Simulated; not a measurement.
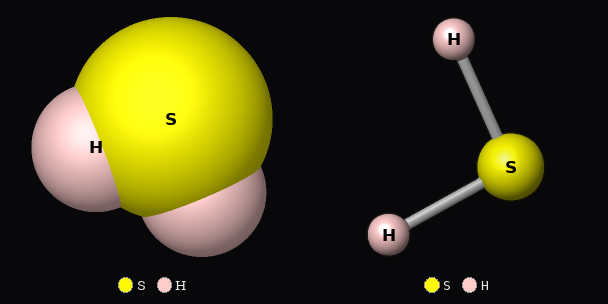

Two views of one molecule.

> Which formula does it have?

H₂S, 3 atoms: 2 hydrogen and 1 sulfur.

> Count the bonded pairs by element.

2 S–H. Sticks follow a distance rule.

> Which point group does it belong to?

C2v.

The parts below concern this one geometry. Atoms keep their numbers from picture to picture. Computed geometry: PBE0-D4/def2-TZVP optimisation.

**Charges**

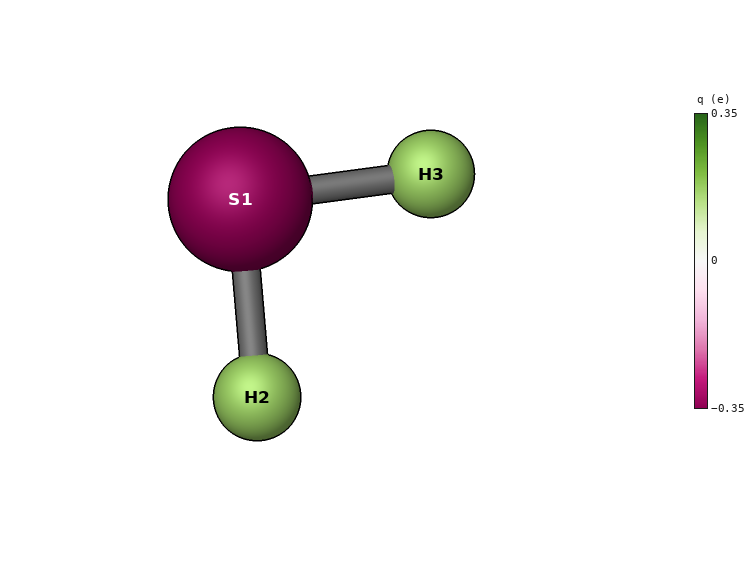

Atoms are coloured by their Mulliken charges. Properties computed with RKS PBE0-D4/def2-TZVP.

List the Mulliken charges.

```csv
atom,value (e)
S1,−0.35
H2,0.17
H3,0.17
```

**Vibrations**

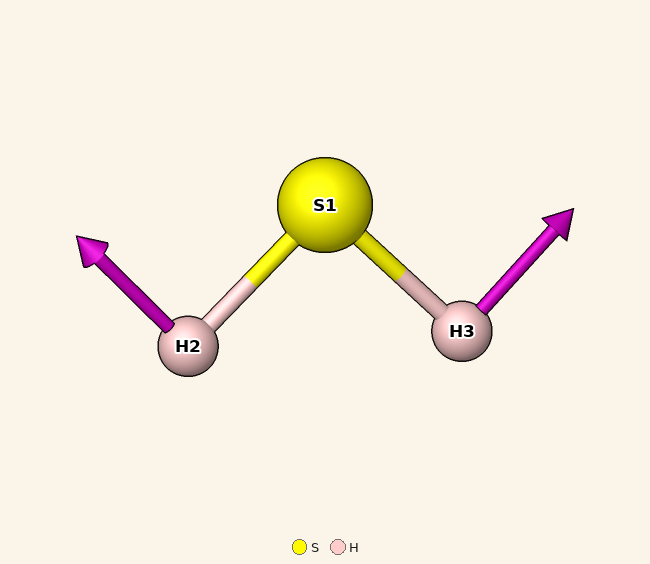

The arrows show one normal mode. Harmonic vibrations computed with RKS PBE0-D4/def2-TZVP at a stationary point of the same level.

> Describe the motion.

Mostly H–S–H bending.

> Estimate its harmonic wavenumber.

1209 cm⁻¹; it is mode 1 of 3 counted from the lowest.

**Dipole moment**

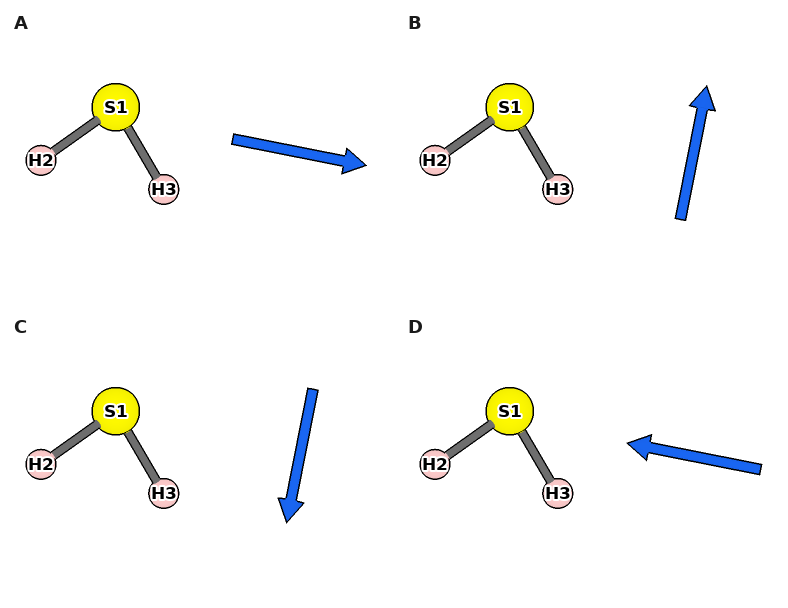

The same molecule four times, each with an arrow. Level of theory: RKS PBE0-D4/def2-TZVP.

> Which arrow points along the dipole moment, from the negative to the positive end?

C. The dipole moment is 1.16 D; it points from the side of S1 to the side of H2, H3 (the outermost atoms at the two ends).

Mulliken values depend strongly on the basis set and can even reverse the polarity of a bond.

Wall time of the runs with 3 atoms in the input: PBE0-D4/def2-TZVP relaxation, 0.65 s; PBE0-D4/def2-TZVP vibrational analysis, 1.4 s. They ran on 4 threads of Arm Neoverse V1. Launch command: `dft run in.yaml --threads 4 --pin off --events-out ev --progress --plain --max-ram 9574MiB`. Each time covers all that its run computed. The hosts were shared, so the times are rough. The program was a development build.
